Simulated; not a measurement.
# Run report: C₂H₇CdN, nudged elastic band

- system: C₂H₇CdN, SMILES C[CH2][Cd][NH2]
- method: RKS PBE0/def2-SVP

It belongs to a series of runs on one base structure; here: band between the two ends. Figures and captions count atoms from 1; the log counts them from 0 in places.

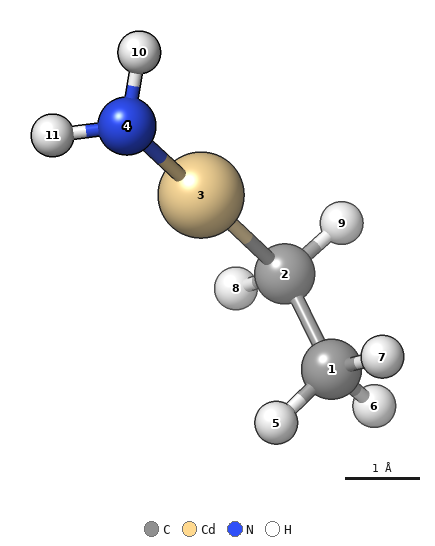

Figure 1. The input geometry (ball-and-stick view, seen at a tilt; atoms are numbered from 1 in the order of the input). Sticks mark near contacts.

**Input**
```yaml
crystal:
  periodic: [false, false, false]
  atoms:
    - { symbol: C, position_ang: [-0.939801, 1.413704, 0.941424] }
    - { symbol: C, position_ang: [-0.691392, -0.092004, 0.920285] }
    - { symbol: Cd, position_ang: [0.597075, -0.790368, -0.603845] }
    - { symbol: "N", position_ang: [1.876823, -1.308118, -2.069816] }
    - { symbol: H, position_ang: [-1.403751, 1.773239, 0.008963] }
    - { symbol: H, position_ang: [-1.615441, 1.70484, 1.765469] }
    - { symbol: H, position_ang: [-0.009028, 1.987843, 1.075108] }
    - { symbol: H, position_ang: [-1.642577, -0.640388, 0.815735] }
    - { symbol: H, position_ang: [-0.26126, -0.425496, 1.879904] }
    - { symbol: H, position_ang: [2.627841, -1.944915, -1.810703] }
    - { symbol: H, position_ang: [1.46149, -1.678315, -2.922524] }
basis:
  gaussian: { orbitals: def2-SVP }
hamiltonian:
  xc: pbe0
neb:
  order_check: false
  images: 5
  f_tol: 0.05
  max_iterations: 60
  final_atoms:
    - { symbol: C, position_ang: [-0.92761067, 1.40397661, 0.90866607] }
    - { symbol: C, position_ang: [-0.69421902, -0.10348361, 0.9492109] }
    - { symbol: Cd, position_ang: [0.56566818, -0.86575377, -0.56785616] }
    - { symbol: "N", position_ang: [1.72919375, -1.72947963, -1.96672775] }
    - { symbol: H, position_ang: [-1.40121035, 1.72736178, -0.03225365] }
    - { symbol: H, position_ang: [-1.5879299, 1.73835578, 1.72860039] }
    - { symbol: H, position_ang: [0.01093409, 1.97341033, 1.00385362] }
    - { symbol: H, position_ang: [-1.65240041, -0.64590644, 0.88236776] }
    - { symbol: H, position_ang: [-0.25242928, -0.40000216, 1.9156347] }
    - { symbol: H, position_ang: [1.4802721, -1.54064845, -2.93598753] }
    - { symbol: H, position_ang: [2.7297105, -1.55780843, -1.88550836] }
  initial_path:
    images:
      - { positions_ang: [[-0.939801, 1.413704, 0.941424], [-0.691392, -0.092004, 0.920285], [0.597075, -0.790368, -0.603845], [1.876823, -1.308118, -2.069816], [-1.403751, 1.773239, 0.008963], [-1.615441, 1.70484, 1.765469], [-0.009028, 1.987843, 1.075108], [-1.642577, -0.640388, 0.815735], [-0.26126, -0.425496, 1.879904], [2.627841, -1.944915, -1.810703], [1.46149, -1.678315, -2.922524]] }
      - { positions_ang: [[-0.9350778, 1.39660748, 0.91755814], [-0.71094145, -0.11259405, 0.89632831], [0.41929056, -0.73183687, -0.78369609], [1.85616553, -1.42414031, -1.92899081], [-1.50465047, 1.74138541, 0.0626995], [-1.48280623, 1.70631852, 1.79874298], [-0.00282899, 1.94735105, 0.91777901], [-1.66088602, -0.64166356, 0.90246418], [-0.17816655, -0.43473252, 1.78647722], [2.35648569, -1.99123001, -2.06500304], [1.84339474, -1.45544314, -2.50435939]] }
      - { positions_ang: [[-0.9303546, 1.37951096, 0.89369227], [-0.73049089, -0.1331841, 0.87237162], [0.24150612, -0.67330574, -0.96354717], [1.83550807, -1.54016263, -1.78816562], [-1.60554995, 1.70953182, 0.116436], [-1.35017146, 1.70779705, 1.83201695], [0.00337002, 1.9068591, 0.76045001], [-1.67919505, -0.64293913, 0.98919336], [-0.0950731, -0.44396904, 1.69305044], [2.08513038, -2.03754501, -2.31930308], [2.22529947, -1.23257129, -2.08619478]] }
      - { positions_ang: [[-0.92563141, 1.36241444, 0.86982641], [-0.75004034, -0.15377415, 0.84841492], [0.06372167, -0.6147746, -1.14339826], [1.8148506, -1.65618494, -1.64734043], [-1.70644942, 1.67767823, 0.1701725], [-1.21753669, 1.70927557, 1.86529093], [0.00956902, 1.86636716, 0.60312102], [-1.69750407, -0.64421469, 1.07592253], [-0.01197965, -0.45320556, 1.59962367], [1.81377507, -2.08386002, -2.57360312], [2.60720421, -1.00969943, -1.66803018]] }
      - { positions_ang: [[-0.92629116, 1.3762685, 0.88277296], [-0.73143323, -0.13701063, 0.88201358], [0.23103718, -0.69843433, -0.95155089], [1.78629832, -1.68061651, -1.75380287], [-1.60470306, 1.69423942, 0.10269712], [-1.34100109, 1.71896898, 1.81972741], [0.01002404, 1.90204822, 0.73669855], [-1.68246952, -0.64477861, 1.01140428], [-0.09212952, -0.4354711, 1.70496068], [1.70260742, -1.9027895, -2.69439792], [2.64803964, -1.19240243, -1.7405229]] }
      - { positions_ang: [[-0.92695091, 1.39012255, 0.89571952], [-0.71282613, -0.12024712, 0.91561224], [0.39835268, -0.78209405, -0.75970352], [1.75774603, -1.70504807, -1.86026531], [-1.5029567, 1.7108006, 0.03522174], [-1.4644655, 1.72866238, 1.7741639], [0.01047907, 1.93772928, 0.87027609], [-1.66743496, -0.64534253, 0.94688602], [-0.1722794, -0.41773663, 1.81029769], [1.59143976, -1.72171898, -2.81519273], [2.68887507, -1.37510543, -1.81301563]] }
      - { positions_ang: [[-0.92761067, 1.40397661, 0.90866607], [-0.69421902, -0.10348361, 0.9492109], [0.56566818, -0.86575377, -0.56785616], [1.72919375, -1.72947963, -1.96672775], [-1.40121035, 1.72736178, -0.03225365], [-1.5879299, 1.73835578, 1.72860039], [0.01093409, 1.97341033, 1.00385362], [-1.65240041, -0.64590644, 0.88236776], [-0.25242928, -0.40000216, 1.9156347], [1.4802721, -1.54064845, -2.93598753], [2.7297105, -1.55780843, -1.88550836]] }
```

Command:
```bash
dft run input.yaml --threads 2 --pin off --max-ram 3072MiB --backend cpu --events-out ev --progress --plain --runs-dir out
```

**The program's output**
```
Engine: dft, aarch64-unknown-linux-gnu
Functional definition: PBE0
  parameter a = 0.25
  parameter kappa = 0.804
  parameter beta = 0.06672455060314922
  exchange = (1 - a)*pbe_x(kappa = kappa, mu = beta*pi^2/3) + a*exact_x
  correlation = pbe_c(beta = beta)
1212 factors; integrals over basis functions are off by at most 2.9e-4 eV
mean field evaluation 1: about -8221.7505 eV, gradient 7.4e1 eV
mean field evaluation 2: about -8194.9163 eV, gradient 1.2e2 eV
mean field evaluation 4: about -8234.1985 eV, gradient 8.6e0 eV
mean field evaluation 8: about -8234.4737 eV, gradient 7.0e-1 eV
mean field evaluation 16: about -8234.4751 eV, gradient 2.6e-5 eV
mean field -8234.47508203 eV, -302.6113777370 hartree, gradient 2.8e-5 eV, S^2 0.000000; 0 other end points of the search recorded, 0 dependent functions left out
the calculation of the forces begins
reference -8234.47511632 eV, -302.6113789971 hartree; 23, 23 occupied and 85, 85 virtual orbitals, 1212 factors
1212 factors; integrals over basis functions are off by at most 4.2e-4 eV
mean field evaluation 32: about -8234.4783 eV, gradient 6.5e-4 eV
mean field -8234.47833224 eV, -302.6114971800 hartree, gradient 2.3e-5 eV, S^2 0.000000; 0 other end points of the search recorded, 0 dependent functions left out
[... from here on the field's lines of each further geometry are left out, up to the last ...]
NEB iter   1: max|band force component| = 1.100e2 eV/Å  barrier→ = 17.4416 eV  barrier← = 17.4449 eV  Δτ_max = 0.2000 Å  (196 SCF iters)
NEB iter   2: max|band force component| = 4.119e1 eV/Å  barrier→ = 9.4310 eV  barrier← = 9.4342 eV  Δτ_max = 0.2000 Å  (161 SCF iters)
NEB iter   3: max|band force component| = 2.208e1 eV/Å  barrier→ = 4.0048 eV  barrier← = 4.0081 eV  Δτ_max = 0.1966 Å  (157 SCF iters)
NEB iter   4: max|band force component| = 1.068e1 eV/Å  barrier→ = 1.5433 eV  barrier← = 1.5466 eV  Δτ_max = 0.1915 Å  (157 SCF iters)
NEB iter   5: max|band force component| = 4.497e0 eV/Å  barrier→ = 0.4761 eV  barrier← = 0.4794 eV  Δτ_max = 0.1872 Å  (156 SCF iters)
NEB iter   6: max|band force component| = 2.601e0 eV/Å  barrier→ = 0.1639 eV  barrier← = 0.1672 eV  Δτ_max = 0.1992 Å  (155 SCF iters)
NEB iter   7: max|band force component| = 2.862e0 eV/Å  barrier→ = 0.6237 eV  barrier← = 0.6270 eV  Δτ_max = 0.1027 Å  (160 SCF iters)
NEB iter   8: max|band force component| = 1.397e0 eV/Å  barrier→ = 0.1296 eV  barrier← = 0.1329 eV  Δτ_max = 0.1127 Å  (150 SCF iters)
NEB iter   9: max|band force component| = 4.360e-1 eV/Å  barrier→ = 0.0436 eV  barrier← = 0.0469 eV  CI = image 2  Δτ_max = 0.1965 Å  (153 SCF iters)
NEB iter  10: max|band force component| = 3.901e-1 eV/Å  barrier→ = 0.0148 eV  barrier← = 0.0180 eV  CI = image 2  Δτ_max = 0.0671 Å  (159 SCF iters)
NEB iter  11: max|band force component| = 6.236e-2 eV/Å  barrier→ = 0.0054 eV  barrier← = 0.0087 eV  CI = image 2  Δτ_max = 0.0560 Å  (144 SCF iters)
the calculation of the forces begins
reference -8234.47796938 eV, -302.6114838452 hartree; 23, 23 occupied and 85, 85 virtual orbitals, 1212 factors
1212 factors; integrals over basis functions are off by at most 6.2e-4 eV
mean field -8234.47032660 eV, -302.6112029781 hartree, gradient 1.5e-5 eV, S^2 0.000000; 1 other end points of the search recorded, 0 dependent functions left out
the calculation of the forces begins
reference -8234.47036086 eV, -302.6112042372 hartree; 23, 23 occupied and 85, 85 virtual orbitals, 1212 factors
NEB iter  12: max|band force component| = 2.395e-2 eV/Å  barrier→ = 0.0048 eV  barrier← = 0.0080 eV  CI = image 2  Δτ_max = 0.0000 Å  (305 SCF iters)
```

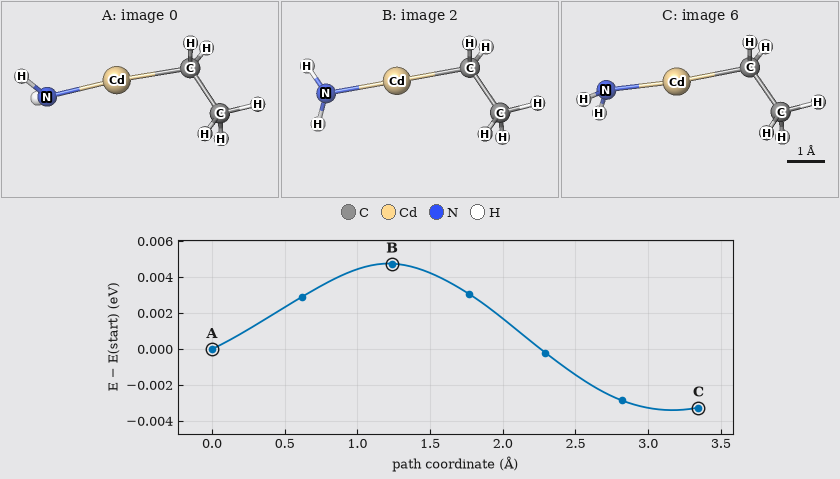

Figure 2. Images of the last band (counted from 0; ball-and-stick, seen at a tilt) above the energy along the path; the line is a cubic interpolation that uses the forces. The highest image is number 2, 0.005 eV above the start and 0.008 eV above the end (the climbing image); the end lies 0.003 eV below the start. The path is 3.35 Å long. The band converged in 12 iterations.

```
Total energy: -8234.47036086 eV, -302.6112042372 hartree
Atom 0 at    -0.953750     1.403858     0.920672 Å, force     0.002762    -0.009801    -0.000680 eV/Å
Atom 1 at    -0.688636    -0.099713     0.933621 Å, force     0.017132     0.023953     0.019201 eV/Å
Atom 2 at     0.628344    -0.804615    -0.563186 Å, force    -0.008117    -0.008526    -0.019836 eV/Å
Atom 3 at     1.996013    -1.442613    -1.897277 Å, force     0.010344     0.012202    -0.007308 eV/Å
Atom 4 at    -1.418220     1.736126    -0.021870 Å, force     0.010677     0.008965     0.001465 eV/Å
Atom 5 at    -1.637936     1.705071     1.733941 Å, force    -0.000498    -0.005046    -0.000127 eV/Å
Atom 6 at    -0.030426     1.991529     1.049674 Å, force    -0.009745     0.003516    -0.005153 eV/Å
Atom 7 at    -1.633582    -0.656590     0.824577 Å, force    -0.006964    -0.014704    -0.000578 eV/Å
Atom 8 at    -0.266199    -0.406214     1.905595 Å, force    -0.007858     0.000200    -0.002881 eV/Å
Atom 9 at     2.012488    -2.444089    -2.079681 Å, force    -0.001470    -0.012636     0.001794 eV/Å
Atom 10 at     1.991883    -0.982729    -2.806065 Å, force    -0.006264     0.001877     0.014102 eV/Å
Dipole moment:    -0.205659    -0.046673    -0.065563 e Å
this run last wrote the band of iteration 12 to [file]
```

**The last band as extended XYZ (Å, eV, eV/Å)**
```
11
Properties=species:S:1:pos:R:3:forces:R:3 image=0 energy=-8234.47508
C    -0.9398    1.4137    0.9414   -0.0002   0.0009   0.0006
C    -0.6914   -0.0920    0.9203   -0.0006  -0.0015  -0.0011
Cd    0.5971   -0.7904   -0.6038    0.0003   0.0014  -0.0007
N     1.8768   -1.3081   -2.0698   -0.0016   0.0008   0.0009
H    -1.4038    1.7732    0.0090    0.0001   0.0010  -0.0006
H    -1.6154    1.7048    1.7655    0.0000   0.0003   0.0001
H    -0.0090    1.9878    1.0751    0.0011   0.0001   0.0003
H    -1.6426   -0.6404    0.8157   -0.0006  -0.0006   0.0003
H    -0.2613   -0.4255    1.8799   -0.0004  -0.0009   0.0012
H     2.6278   -1.9449   -1.8107    0.0034   0.0006   0.0005
H     1.4615   -1.6783   -2.9225   -0.0014  -0.0022  -0.0015
11
Properties=species:S:1:pos:R:3:forces:R:3 image=1 energy=-8234.47217
C    -0.9563    1.4087    0.9254    0.0008  -0.0026  -0.0004
C    -0.6767   -0.0919    0.9353    0.0019   0.0000  -0.0040
Cd    0.6164   -0.7939   -0.5844   -0.0043   0.0027   0.0052
N     1.9532   -1.3519   -1.9833    0.0068  -0.0042   0.0038
H    -1.4417    1.7372   -0.0077    0.0010   0.0002   0.0003
H    -1.6264    1.7042    1.7523   -0.0012   0.0008  -0.0001
H    -0.0362    2.0052    1.0330    0.0008  -0.0005   0.0017
H    -1.6171   -0.6614    0.8511   -0.0003   0.0002   0.0002
H    -0.2298   -0.3925    1.8982   -0.0011   0.0003  -0.0003
H     2.3682   -2.2748   -1.8677   -0.0024   0.0093  -0.0050
H     1.6464   -1.2887   -2.9521   -0.0021  -0.0064  -0.0015
11
Properties=species:S:1:pos:R:3:forces:R:3 image=2 energy=-8234.47033
C    -0.9537    1.4039    0.9207    0.0028  -0.0098  -0.0007
C    -0.6886   -0.0997    0.9336    0.0171   0.0240   0.0192
Cd    0.6283   -0.8046   -0.5632   -0.0081  -0.0085  -0.0198
N     1.9960   -1.4426   -1.8973    0.0103   0.0122  -0.0073
H    -1.4182    1.7361   -0.0219    0.0107   0.0090   0.0015
H    -1.6379    1.7051    1.7339   -0.0005  -0.0050  -0.0001
H    -0.0304    1.9915    1.0497   -0.0097   0.0035  -0.0052
H    -1.6336   -0.6566    0.8246   -0.0070  -0.0147  -0.0006
H    -0.2662   -0.4062    1.9056   -0.0079   0.0002  -0.0029
H     2.0125   -2.4441   -2.0797   -0.0015  -0.0126   0.0018
H     1.9919   -0.9827   -2.8061   -0.0063   0.0019   0.0141
11
Properties=species:S:1:pos:R:3:forces:R:3 image=3 energy=-8234.47200
C    -0.9459    1.3990    0.9200   -0.0002   0.0000   0.0022
C    -0.7020   -0.1077    0.9307   -0.0009  -0.0001  -0.0043
Cd    0.6234   -0.8235   -0.5542    0.0007  -0.0012   0.0026
N     1.9859   -1.5384   -1.8549   -0.0001   0.0007  -0.0031
H    -1.3729    1.7457   -0.0349    0.0003  -0.0003  -0.0003
H    -1.6520    1.7034    1.7130   -0.0014   0.0012  -0.0004
H    -0.0201    1.9738    1.0835   -0.0013   0.0007   0.0000
H    -1.6532   -0.6504    0.7990    0.0015  -0.0007   0.0012
H    -0.3053   -0.4273    1.9088    0.0018   0.0008   0.0004
H     1.7273   -2.3908   -2.3485   -0.0042  -0.0035  -0.0015
H     2.3148   -0.8839   -2.5625    0.0037   0.0025   0.0032
11
Properties=species:S:1:pos:R:3:forces:R:3 image=4 energy=-8234.47528
C    -0.9353    1.4011    0.9150   -0.0010   0.0011   0.0016
C    -0.7049   -0.1074    0.9355    0.0017  -0.0011  -0.0011
Cd    0.6076   -0.8444   -0.5497    0.0002  -0.0015   0.0011
N     1.9184   -1.6369   -1.8581    0.0003   0.0009  -0.0013
H    -1.3578    1.7450   -0.0428   -0.0002  -0.0009  -0.0006
H    -1.6387    1.7178    1.7057   -0.0006   0.0006  -0.0008
H    -0.0041    1.9683    1.0745   -0.0008   0.0008  -0.0002
H    -1.6612   -0.6430    0.8105    0.0003  -0.0009   0.0007
H    -0.3093   -0.4259    1.9145    0.0007   0.0012   0.0002
H     1.5179   -2.1914   -2.6126   -0.0036   0.0019  -0.0025
H     2.5673   -0.9832   -2.2926    0.0030  -0.0021   0.0029
11
Properties=species:S:1:pos:R:3:forces:R:3 image=5 energy=-8234.47794
C    -0.9279    1.4039    0.9102   -0.0003   0.0003   0.0003
C    -0.7016   -0.1049    0.9428    0.0008   0.0000  -0.0004
Cd    0.5865   -0.8603   -0.5540   -0.0006  -0.0001   0.0008
N     1.8246   -1.7056   -1.8988    0.0003  -0.0010   0.0003
H    -1.3670    1.7385   -0.0434   -0.0004  -0.0003  -0.0004
H    -1.6150    1.7322    1.7103   -0.0003   0.0002  -0.0001
H     0.0084    1.9691    1.0444   -0.0001   0.0004  -0.0003
H    -1.6608   -0.6407    0.8425    0.0000  -0.0005   0.0003
H    -0.2893   -0.4142    1.9180    0.0004   0.0002   0.0004
H     1.4299   -1.8876   -2.8198   -0.0010   0.0020  -0.0017
H     2.7122   -1.2305   -2.0521    0.0012  -0.0012   0.0008
11
Properties=species:S:1:pos:R:3:forces:R:3 image=6 energy=-8234.47833
C    -0.9276    1.4040    0.9087    0.0000  -0.0003   0.0005
C    -0.6942   -0.1035    0.9492   -0.0006   0.0003  -0.0003
Cd    0.5657   -0.8658   -0.5679    0.0004  -0.0009   0.0002
N     1.7292   -1.7295   -1.9667    0.0006   0.0010   0.0000
H    -1.4012    1.7274   -0.0323    0.0002   0.0002  -0.0003
H    -1.5879    1.7384    1.7286   -0.0003   0.0003   0.0003
H     0.0109    1.9734    1.0039    0.0003   0.0000   0.0002
H    -1.6524   -0.6459    0.8824    0.0000   0.0002  -0.0003
H    -0.2524   -0.4000    1.9156   -0.0001  -0.0001   0.0001
H     1.4803   -1.5406   -2.9360   -0.0008  -0.0013  -0.0002
H     2.7297   -1.5578   -1.8855    0.0002   0.0006  -0.0002
```

**Key numbers**

```csv
quantity,value
outcome,converged
"highest image above the start",0.005 eV
"highest image above the end",0.008 eV
hardware,"2 threads of Arm Neoverse V1, 24 GiB of memory available, shared host"
wall time,3.7 min (CPU time 7.2 min)
peak memory,0.26 GiB
```

Whether the highest image is a saddle point, and of what order, was not checked.
